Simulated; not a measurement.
# Mo(100) / 4 layers V(100) / Mo(100): conductance against the set of pseudopotentials

A convergence study of Mo(100) / 4 layers V(100) / Mo(100) over the set of pseudopotentials.

Method: unnamed-code plane-wave DFT, PBE, JTH PAW files; ballistic transport by layer matching (Landauer), zero bias, in the first sound run; inputs show where later runs differ, in the unnamed code.

### 1. Starting point

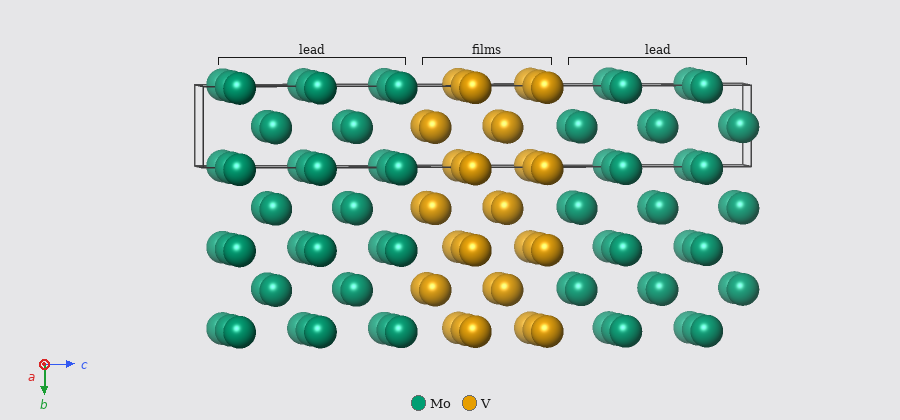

The cell as given, from the side, with the c axis across the page (molybdenum teal, vanadium orange). 2×3×1 cells are drawn. Some periodic images of atoms are drawn too.

The cell holds 14 atoms: 10 Mo and 4 V. Cell: a = 3.147 Å, b = 3.147 Å, c = 21.331 Å, α = 90.0°, β = 90.0°, γ = 90.0°. It derives from Mo and V. Regions: lead, 10 atoms (10 Mo); films, 4 atoms (4 V). The structure is stacked along c, and the current runs across the ab planes.

### 2. Rung 1

This rung of a ladder sets the set of pseudopotentials to jth, with a cutoff of 1800 eV. Energies from -0.27 to 0.27 eV in steps of 0.036 eV cover the slope of the Fermi function at 300 K, so the program can form a conductance.

Input file input.yaml:

```yaml
crystal:
  lattice:
    - [3.147, 0.0, 0.0]
    - [0.0, 3.147, 0.0]
    - [0.0, 0.0, 21.3305564433]
  atoms:
    - { symbol: Mo, position: [0.0, 0.0, 0.0368837073] }
    - { symbol: Mo, position: [0.5, 0.5, 0.1106511218] }
    - { symbol: Mo, position: [0.0, 0.0, 0.1844185364] }
    - { symbol: Mo, position: [0.5, 0.5, 0.258185951] }
    - { symbol: Mo, position: [0.0, 0.0, 0.3319533655] }
    - { symbol: V, position: [0.5, 0.5, 0.4016278046] }
    - { symbol: V, position: [0.0, 0.0, 0.4672092682] }
    - { symbol: V, position: [0.5, 0.5, 0.5327907318] }
    - { symbol: V, position: [0.0, 0.0, 0.5983721954] }
    - { symbol: Mo, position: [0.5, 0.5, 0.6680466345] }
    - { symbol: Mo, position: [0.0, 0.0, 0.741814049] }
    - { symbol: Mo, position: [0.5, 0.5, 0.8155814636] }
    - { symbol: Mo, position: [0.0, 0.0, 0.8893488782] }
    - { symbol: Mo, position: [0.5, 0.5, 0.9631162927] }
kpoints:
  mp_grid: { grid: [10, 10, 2] }
hamiltonian:
  xc: pbe
  pseudopotentials: { kind: paw, source: jth }
scf:
  occupations: { method: fermi_dirac, width: 0.1 }
output:
  transmission:
    leads: [[0, 1]]
    kmesh: [16, 16]
    e_range: [-0.27, 0.27]
    de: 0.036
```

Started as:

```
dft run input.yaml --threads 4 --pin off --max-ram 8192MiB --backend cpu --events-out ev --progress --plain --runs-dir out
```

Numbers of over 12 decimals in the logs are rounded to 6 here.

What it wrote:

```text
Warning: <dir> the checks of this Mo dataset prove no rule for summing its radial tables, as where they were carried onto another mesh than they were made on, and Gregory's rule is taken, under which a leading mesh point left out moves its sums only by what lay on the interval it spanned. That does not make them correct, and they differ from Quantum ESPRESSO's on this file; a re-export a fraction of a mesh step off can move them. hamiltonian.pseudopotentials.radial_quadrature: simpson_from_first_knot sums it by `pw.x`'s rule; on a PAW file no value gives `pw.x`'s numbers. What more to know: hamiltonian.pseudopotentials.radial_quadrature, in the input reference
Warning: <dir> the checks of this V dataset prove no rule for summing its radial tables, as where they were carried onto another mesh than they were made on, and Gregory's rule is taken, under which a leading mesh point left out moves its sums only by what lay on the interval it spanned. That does not make them correct, and they differ from Quantum ESPRESSO's on this file; a re-export a fraction of a mesh step off can move them. hamiltonian.pseudopotentials.radial_quadrature: simpson_from_first_knot sums it by `pw.x`'s rule; on a PAW file no value gives `pw.x`'s numbers. What more to know: hamiltonian.pseudopotentials.radial_quadrature, in the input reference
Engine: dft, x86_64-unknown-linux-gnu
Pseudopotentials: kind: paw
Pseudopotential: Mo, paw, valence charge 14, recommended cutoff 1800 eV (normal), Mo.paw
Pseudopotential: V, paw, valence charge 13, recommended cutoff 1410 eV (normal), V.paw
Functional definition: PBE
  parameter kappa = 0.804
  parameter beta = 0.066725
  exchange = pbe_x(kappa = kappa, mu = beta*pi^2/3)
  correlation = pbe_c(beta = beta)
Crystal: 14 atoms, lattice volume = 211.249 Å³
Basis set: ecut = 1800 eV, 36687 PW (Γ)
Bands: 116, of which v1, the nominal top of the filled ones, is band 96 counted from 1 (95 counted from 0)
Symmetry: 16 space group operations
Space group: P4/nmm (ITA 129), of the structure as read, at distance tolerance 6.0e-5 Å
k-points: 42 of 200
Non-local potential: Mo, projectors of the file, l = 0: 2, l = 1: 2, l = 2: 2
Non-local potential: V, projectors of the file, l = 0: 2, l = 1: 2, l = 2: 2
PAW form: soft (Blöchl's): semilocal exchange-correlation on the pseudo side does not see the compensation charge
PAW one-centre angular grid: Mo, 590 points (default); XC on 64 Gauss nodes
PAW one-centre angular grid: V, 590 points (default); XC on 64 Gauss nodes
Initial density: superposition of atomic densities (chi_scale 0.1, normalization cell, long waves of neutral atoms (reshape's long-wave potential 13.65 eV rms, cloud 3.07 Å wide))
Initial wavefunctions: pseudopotential atomic-orbital guess
Functional: x = pbe(κ = 0.804, μ = 0.219515), c = pbe(β = 0.066725)
SCF iter   1: F=—  HF=-61242.464530 eV  |F-HF|=—  |Δ(HF+E_count)|=         —  Δρ=4.75e-1  dr2=8.28e3  ethr=3.10e-3  ⟨swp⟩=5.9  Hψ=20558  notcnv=0  defer=5
preconditioner: auto → Kerker (q_TF=auto, 2.685 Å⁻¹)  [metal: Δε(μ)=0.002 eV  Ē_g=4.682 eV  σ=0.100 eV  W_gap=0.01  n_scr=70 (ndim 8)  ℏωp=22.9 eV  f_vac=0.000  D(μ)=14.54/eV (n_scr^D=158)]
SCF iter   2: F=—  HF=-61175.740755 eV  |F-HF|=—  |Δ(HF+E_count)|=    6.67e1  Δρ=1.43e-1  dr2=2.69e2  ethr=3.10e-3  ⟨swp⟩=4.6  Hψ=13084  notcnv=0  defer=25
SCF iter   3: F=—  HF=-61164.059196 eV  |F-HF|=—  |Δ(HF+E_count)|=    1.17e1  Δρ=6.21e-2  dr2=1.53e2  ethr=3.10e-3  ⟨swp⟩=4.1  Hψ=11452  notcnv=0  defer=31
SCF iter   4: F=—  HF=-61161.543630 eV  |F-HF|=—  |Δ(HF+E_count)|=    2.52e0  Δρ=3.03e-2  dr2=2.26e1  ethr=3.10e-3  ⟨swp⟩=4.8  Hψ=12652  notcnv=0  defer=1
SCF iter   5: F=—  HF=-61161.381210 eV  |F-HF|=—  |Δ(HF+E_count)|=   1.62e-1  Δρ=2.67e-2  dr2=2.82e0  ethr=3.10e-3  ⟨swp⟩=5.0  Hψ=9824  notcnv=0
SCF iter   6: F=—  HF=-61161.226675 eV  |F-HF|=—  |Δ(HF+E_count)|=   1.55e-1  Δρ=5.09e-3  dr2=1.65e-1  ethr=1.47e-3  ⟨swp⟩=3.7  Hψ=6828  notcnv=0
SCF iter   7: F=—  HF=-61161.221288 eV  |F-HF|=—  |Δ(HF+E_count)|=   5.39e-3  Δρ=1.68e-3  dr2=1.30e-2  ethr=8.59e-5  ⟨swp⟩=2.6  Hψ=6738  notcnv=0
SCF iter   8: F=—  HF=-61161.220749 eV  |F-HF|=—  |Δ(HF+E_count)|=   5.39e-4  Δρ=1.93e-4  dr2=2.19e-4  ethr=6.77e-6  ⟨swp⟩=2.0  Hψ=5514  notcnv=0  defer=1
SCF iter   9: F=—  HF=-61161.220739 eV  |F-HF|=—  |Δ(HF+E_count)|=   1.04e-5  Δρ=7.10e-5  dr2=5.08e-5  ethr=1.14e-7  ⟨swp⟩=2.0  Hψ=6335  notcnv=0
SCF iter  10: F=—  HF=-61161.220553 eV  |F-HF|=—  |Δ(HF+E_count)|=   1.85e-4  Δρ=1.73e-5  dr2=2.89e-6  ethr=2.64e-8  ⟨swp⟩=1.1  Hψ=4894  notcnv=0
SCF iter  11: F=—  HF=-61161.220553 eV  |F-HF|=—  |Δ(HF+E_count)|=   5.69e-8  Δρ=5.15e-6  dr2=1.25e-7  ethr=1.50e-9  ⟨swp⟩=1.9  Hψ=5646  notcnv=0
SCF iter  12: F=-61161.220553 eV  HF=-61161.220553 eV  |F-HF|=3.03e-9  |Δ(HF+E_count)|=   4.63e-9  Δρ=1.30e-6  dr2=4.62e-9  ethr=5.21e-11  ⟨swp⟩=7.7  Hψ=15468  notcnv=0
SCF 1 converged in 12 iterations: F = -61161.220553 eV  dr2 = 4.62e-9
  greatest PAW one-centre occupation: 0.997 electrons in one spin orbital (limit 2), on the V atom at site 7 (counted from 0), in its partial waves of l = 0
transmission: 253 of 2520 steps passed
transmission: 504 of 2520 steps passed
[...]
transmission: 2520 of 2520 steps passed
SCF converged after 12 iterations
Free energy (F): -61161.220553 eV
Harris-Foulkes:  -61161.220553 eV  (|F-HF|=3.03e-9)
Internal energy: -61160.865932 eV  (E = F + TS)
E sigma→0 (E₀):  -61161.043243 eV
Entropy (-TS):   -0.354621 eV (-25.330 meV/atom)
Fermi energy:    19.678582 eV
--- Per-component energies (eV) ---
  E_band       = -1154.752945
  E_kinetic    = 3702.430984
  E_local      = -13615.806888  (includes V_loc(G=0)·N_el)
  E_nonlocal   = 5362.492313
  E_hartree    = 4333.350479
  E_xc         = -1466.235471
  E_vxc        = -1892.576639  (∫ρ·V_xc dr)
  E_paw        = -37345.719879  (= ΣΔE_a)
  E_vpaw       = -3377.995226  (= ΣTr[D̂ρ^β])
  E_aug_tail   = 0.000162  (compensation charges beyond the density's cutoff)
  E_ewald      = -22131.377632
  E_smearing   = -0.354621  (= −TS)
  E_closure    = 0.000000  (closes the sum)
  Σ components = -61161.220553   (vs F -61161.220553, Δ=0.00e0)
--- Band table (eV; the first three rows and the last of 42) ---
  k-point 0: bands = [... 92 lower, 19.4568, 19.4568, 19.4756, 19.6134, 19.9030, 19.9030, 20.0138, 20.0226, ... 16 higher]
  k-point 1: bands = [... 92 lower, 19.3282, 19.3504, 19.4239, 19.4239, 19.8073, 19.8073, 19.9064, 19.9321, ... 16 higher]
  k-point 2: bands = [... 92 lower, 19.3889, 19.4731, 19.5432, 19.5705, 19.7724, 19.9974, 20.0017, 20.0984, ... 16 higher]
  k-point 41: bands = [... 92 lower, 19.5891, 19.5891, 20.7426, 20.7426, 21.0355, 21.0355, 21.3232, 21.3232, ... 16 higher]
--- Transmission ---
  basis      : 373 plane waves across, 56 finite elements along
  points     : 45, standing for a mesh of 16 x 16
  filling    : by the input's occupations and mesh, since the crystals that have channels conduct as metals do. If one of these is a semiconductor, that mesh has misplaced its level
  energies   : 16 from -0.270000 to 0.270000 eV about the Fermi level, 0.036000 eV apart; the leads are filled to 0.000000 eV, and channels, transmission and decay are at 0.018000 eV
  crystal 0  : Mo1, at the sites [0, 1], period 1.5735 Å, over 15.73 Å; its Hamiltonian steps by up to 4.7 meV
    offset         : up to 0.0000 Å between an atom of the period and one for which it stands
    filled         : 16.2 meV under the level at which it is neutral
    channels       : 1.632812e0 a spin
    conductance    : 1.2983e15 S/m² at 300 K; may be off by some 0.0 % by where its bands' edges are placed, 10.1 % from the k-mesh, 0.5 % from the distance to neutral
    slowest decay  : 0.0337 /Å at (0.3750, 0.3750)
  junction   : crystal 0 to crystal 0, 0.60 to 20.35 Å
    transmission   : 8.847428e-1 a spin
    conductance    : 7.0046e14 S/m² at 300 K (6.6407e14 on every other point, 7.0046e14 on every other energy)
    error estimate : 0.0 % from the energy spacing and 0.0 % from band edges of the leads and from resonances (wavevectors taken as independent; lower de), 14.0 % from the k-mesh, 1.4 % from the steps of its leads' Hamiltonians or their offsets (lay more layers), 0.3 % from the distance to neutral
    resistance     : 6.5741e-4 Ω µm² beyond half of each lead's own
```

Wall time 25 min (4 threads of Intel Xeon Platinum 8259CL at 2.50GHz (Skylake/Cascade Lake), shared host); peak memory 6.7 GiB; 1.6 h of CPU time.

The column dr2 measures how far the density is from self-consistency, as an energy; F and HF (Harris–Foulkes) agree once it is small.

This run has no spin polarisation, although V can carry a moment.

Numbers from this step:

```yaml
free_energy: -61161.2206 eV
energy_at_zero_smearing: -61161.0432 eV
fermi_energy: 19.68 eV
cell_area: 9.904 Å²
step_of_the_lead_s_potential: 4.7 meV
ballistic_conductance_of_the_lead: 1.30e15 S/m²
estimated_errors_of_the_lead_s_conductance: 0, 10.1, 0.5 % (band edges, k-mesh, distance from neutral)
lead_conductance_per_cell: 1.659 G₀
conductance_of_the_junction: 7.00e14 S/m²
junction_conductance_per_cell: 0.8953 G₀
estimated_errors_of_the_junction_s_conductance: 0, 0, 14, 1.4, 0.3 % (energy step, band edges, k-mesh, leads' steps, distance from neutral)
area_resistance_that_the_stack_adds_contact_term_taken_off_spin_by_spin: 0.6574 fΩ m²
```

Per spin. Table of transmission, zone mean by energy, zero at the Fermi level:

```
energy (eV)  transmission, zone mean
     -0.270                    0.920
     -0.234                    0.918
     -0.198                    0.898
     -0.162                    0.887
     -0.126                    0.892
     -0.090                    0.910
     -0.054                    0.902
     -0.018                    0.915
      0.018                    0.885
      0.054                    0.892
      0.090                    0.900
      0.126                    0.858
      0.162                    0.864
      0.198                    0.841
      0.234                    0.862
      0.270                    0.865
```

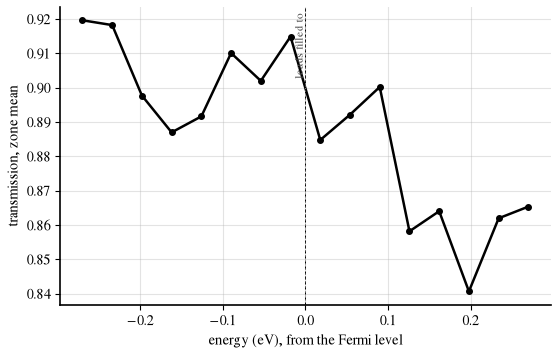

Transmission, zone mean, plotted against energy.

Per spin. Table of open channels, zone mean, lead by energy, zero at the Fermi level:

```
energy (eV)  open channels, zone mean, lead
     -0.270                            1.57
     -0.234                            1.57
     -0.198                            1.57
     -0.162                            1.63
     -0.126                            1.66
     -0.090                            1.66
     -0.054                            1.63
     -0.018                            1.65
      0.018                            1.63
      0.054                            1.71
      0.090                            1.73
      0.126                            1.66
      0.162                            1.70
      0.198                            1.82
      0.234                            1.90
      0.270                            1.99
```

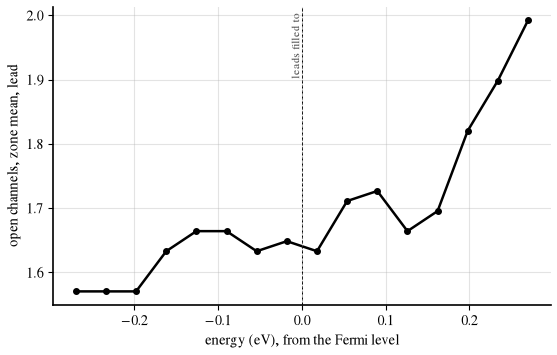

Open channels, zone mean, lead against energy.

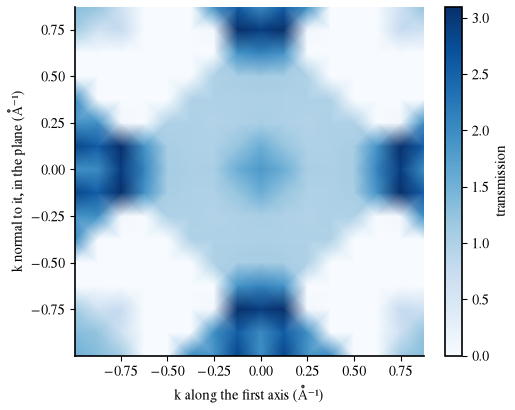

Transmission over k1 and k2. At -0.0180 eV from the Fermi level (the log's summary may quote the solved energy on the other side of it).

The lead's potential steps by 4.7 meV from period to period, small in itself. The program estimates the junction's conductance to 14 % from the k-mesh, 0.3 % from the leads' distance from neutral and 1.4 % from their steps.

By hand: 1/G − 1/G_lead = 1/0.7005 − 1/1.298 = 0.657 fΩ m² with G in 10¹⁵ S/m².

### 3. Rung 2, cutoff 1142.88 eV

This rung of a ladder sets the set of pseudopotentials to nc-default, with a cutoff of 1142.88 eV.

This step: unnamed-code plane-wave DFT, PBE, norm-conserving files; ballistic transport by layer matching (Landauer), zero bias (unnamed code).

Changes to input.yaml since step 2:

```diff
@@ -24,3 +24,3 @@
   xc: pbe
-  pseudopotentials: { kind: paw, source: jth }
+  pseudopotentials: { kind: nc }
 scf:
```

What it wrote:

```text
[...]
Crystal: 14 atoms, lattice volume = 211.249 Å³
Basis set: ecut = 1142.878222 eV, 18645 PW (Γ)
Bands: 116, of which v1, the nominal top of the filled ones, is band 96 counted from 1 (95 counted from 0)
Symmetry: 16 space group operations
[...]
k-points: 42 of 200
[...]
--- Transmission ---
  basis      : 241 plane waves across, 59 finite elements along
  points     : 45, standing for a mesh of 16 x 16
[...]
filled         : 16.3 meV under the level at which it is neutral
    channels       : 1.632812e0 a spin
[...]
slowest decay  : 0.0206 /Å at (0.3750, 0.3750)
  junction   : crystal 0 to crystal 0, 0.43 to 20.18 Å
    transmission   : 8.815933e-1 a spin
[...]
resistance     : 6.6103e-4 Ω µm² beyond half of each lead's own
[key lines of the parts left out:]
SCF converged after 17 iterations
Free energy (F): -27477.238197 eV
Fermi energy:    20.001785 eV
```

The job ended after 9 min (4 threads; peak memory 3.7 GiB).

This step gave:

* free energy: -27477.2382 eV
* energy at zero smearing: -27477.0612 eV
* Fermi energy: 20.00 eV
* step of the lead's potential: 4 meV
* estimated errors of the lead's conductance: 0, 10.2, 0.5 % (band edges, k-mesh, distance from neutral)
* lead conductance per cell: 1.663 G₀
* junction conductance per cell: 0.8941 G₀
* estimated errors of the junction's conductance: 0.1, 0, 14, 1.2, 0.3 % (energy step, band edges, k-mesh, leads' steps, distance from neutral)
* area resistance that the stack adds (contact term taken off, spin by spin): 0.6610 fΩ m²

Per spin. The transmission, zone mean by energy, zero at the Fermi level:

```
energy (eV)  transmission, zone mean
     -0.270                    0.918
     -0.234                    0.917
     -0.198                    0.896
     -0.162                    0.886
     -0.126                    0.928
     -0.090                    0.905
     -0.054                    0.900
     -0.018                    0.914
      0.018                    0.882
      0.054                    0.890
      0.090                    0.905
      0.126                    0.880
      0.162                    0.867
      0.198                    0.835
      0.234                    0.872
      0.270                    0.865
```

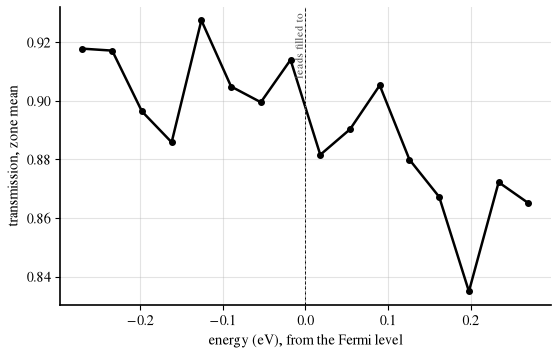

Transmission, zone mean, plotted against energy.

The conductance of the junction is 7.0e14 S/m², 0.14 % under the 7.0e14 S/m² of the last finished run, within the error estimates, leads' steps apart, of 14 and 14 %.

### 4. Rung 3, cutoff 1142.88 eV

This rung of a ladder sets the set of pseudopotentials to nc-standard, with a cutoff of 1142.88 eV.

This step: unnamed-code plane-wave DFT, PBE, norm-conserving files (standard); ballistic transport by layer matching (Landauer), zero bias (unnamed code).

Changes to input.yaml since step 3:

```diff
@@ -24,3 +24,3 @@
   xc: pbe
-  pseudopotentials: { kind: nc }
+  pseudopotentials: { kind: nc, accuracy: standard }
 scf:
```

What it wrote:

```text
[...]
Crystal: 14 atoms, lattice volume = 211.249 Å³
Basis set: ecut = 1142.878222 eV, 18645 PW (Γ)
Bands: 116, of which v1, the nominal top of the filled ones, is band 96 counted from 1 (95 counted from 0)
Symmetry: 16 space group operations
[...]
k-points: 42 of 200
[...]
--- Transmission ---
  basis      : 241 plane waves across, 59 finite elements along
  points     : 45, standing for a mesh of 16 x 16
[...]
filled         : 16.1 meV under the level at which it is neutral
    channels       : 1.632812e0 a spin
[...]
slowest decay  : 0.0291 /Å at (0.3750, 0.3750)
  junction   : crystal 0 to crystal 0, 0.40 to 20.16 Å
    transmission   : 8.818174e-1 a spin
[...]
resistance     : 6.6119e-4 Ω µm² beyond half of each lead's own
[key lines of the parts left out:]
SCF converged after 17 iterations
Free energy (F): -27157.995513 eV
Fermi energy:    19.998374 eV
```

The job ended after 8.7 min (4 threads; peak memory 3.5 GiB).

This step gave:

| Quantity | Value |
| --- | --- |
| free energy | -27157.9955 eV |
| energy at zero smearing | -27157.8187 eV |
| step of the lead's potential | 3.8 meV |
| estimated errors of the lead's conductance | 0, 10.1, 0.5 % (band edges, k-mesh, distance from neutral) |
| lead conductance per cell | 1.661 G₀ |
| conductance of the junction | 6.99e14 S/m² |
| junction conductance per cell | 0.8935 G₀ |
| estimated errors of the junction's conductance | 0, 0, 14, 1.1, 0.3 % (energy step, band edges, k-mesh, leads' steps, distance from neutral) |
| area resistance that the stack adds (contact term taken off, spin by spin) | 0.6612 fΩ m² |

(Continued in part 2 of 2.)

[Logs are printed without paths, hosts, clocks, repeated set-up lines and the standing remarks that a program may print on its own settings, such as how far it seeks lower states.]

[Hosts, paths, dates, database ids (printed as entryN), source tags and the programs' standing remarks are cut or masked in the printed files.]
